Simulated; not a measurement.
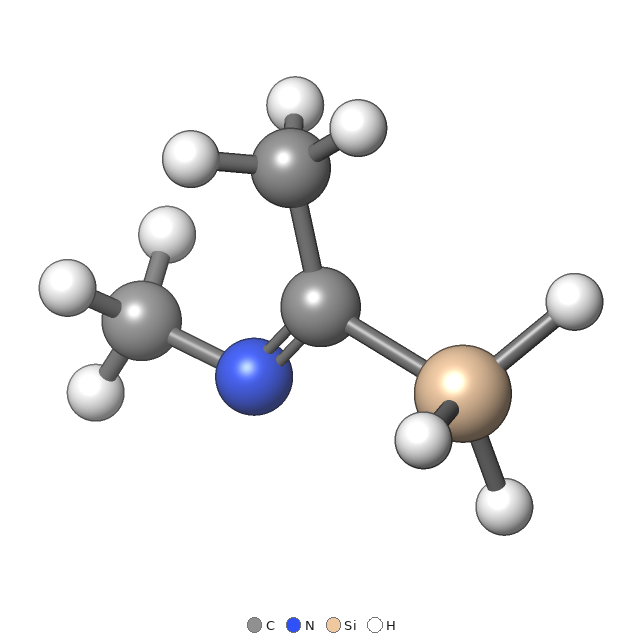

Multiple sticks mark multiple bonds (one Kekulé form).

The geometry was computed by an optimisation with PBE-D4/def2-SVP. No frequency run is at hand to confirm it as a minimum.

Which formula does it have?

Answer. C3H9NSi, 14 atoms: 3 carbon, 9 hydrogen, 1 nitrogen and 1 silicon.

Name some functional groups or characteristic bonds that it holds.

Answer. Among them: imine, Si–H bond.

Time and hardware: the calculation behind this (14 atoms in its input) took 9.5 s of wall time on 4 threads of Arm Neoverse V1. The host was shared, and the program was a development build.
